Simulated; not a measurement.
```csv
atom,x (Å),y (Å),z (Å)
N,-0.8787,0.2372,-0.7864
Si,0.1698,-0.9871,-0.2031
S,1.2191,0.2299,1.2688
H,-0.9339,1.2012,-0.4900
H,-1.5442,0.0287,-1.5149
H,2.0101,-0.7738,1.6793
```

The calculation used RKS B3LYP-D4/def2-TZVP.

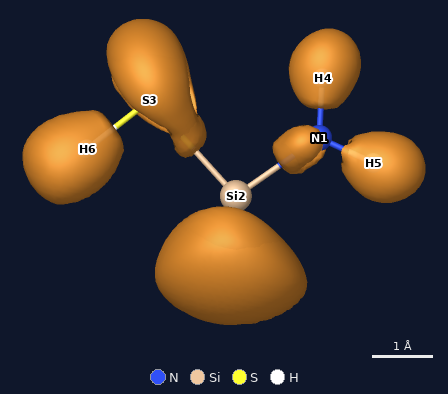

H3NSSi. Isosurface of the electron localisation function at 0.85 (orange), seen across its widest extent. Only the valence region is drawn (cores and ρ < 0.01 e/Å³ removed).

### Where are the electrons localised?

The surface consists of one region between bonded N–Si atoms (shared pairs), three regions around hydrogen nuclei, one region on S in which the atom's valence shell and bonds are merged and one lobe on Si, pointing away from the bonds (lone pairs).

Values along some short contacts:
Si–N (1.71 Å): the ELF peaks at about 0.90 between the atoms, as expected for a polar covalent bond. Si–S (2.18 Å): the ELF peaks at about 0.90 between the atoms: a shared electron pair.

The B3LYP-D4/def2-TZVP relaxation behind this (6 atoms in its input) took 15 s of wall time on 2 threads of Intel Xeon 6975P-C (Granite Rapids), with a peak memory of 0.22 GiB. The host was shared, so the time is rough. The program was a development build.
